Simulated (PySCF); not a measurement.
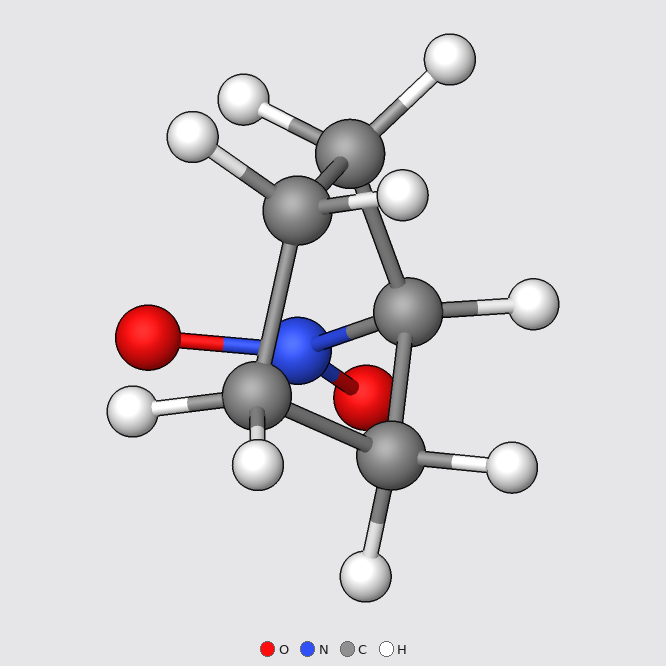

Figure made from data computed with PySCF.

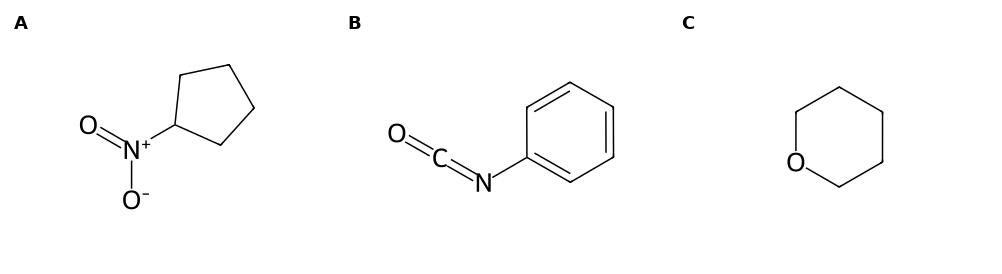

> The first picture shows one of the molecules drawn in the second. Which?

A, `O=[N+]([O-])C1CCCC1`.

Cost: 3 timed runs behind this (inputs of 14 to 17 atoms) needed 81 s to 3.5 min of wall time each, on one thread of Arm Neoverse V1. The hosts were shared, so the times are rough.
